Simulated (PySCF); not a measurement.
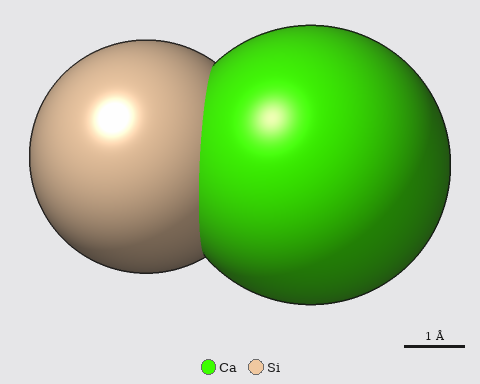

A diatomic species, drawn at its r2SCAN/aug-pcseg-1 (UKS) bond length. State: neutral, triplet. Singly occupied orbitals: π↑↑. Program: PySCF 2.14.0; non-relativistic.

Give the equilibrium distance, the harmonic wavenumber and the dissociation energy to ground-configuration atoms with BP86/aug-pcseg-1 (UKS); PBE0/aug-pcseg-1 (UKS); r2SCAN/aug-pcseg-1 (UKS).

The species is CaSi.

| level | r_e (Å) | ω_e (cm⁻¹) | D_e (eV) |
| --- | --- | --- | --- |
| BP86/aug-pcseg-1 (UKS) | 2.774 | 278 | 1.80 |
| PBE0/aug-pcseg-1 (UKS) | 2.797 | 273 | 1.69 |
| r2SCAN/aug-pcseg-1 (UKS) | 2.789 | 278 | 2.01 |

The determinant isn't a pure spin state (⟨S²⟩ up to 2.57).
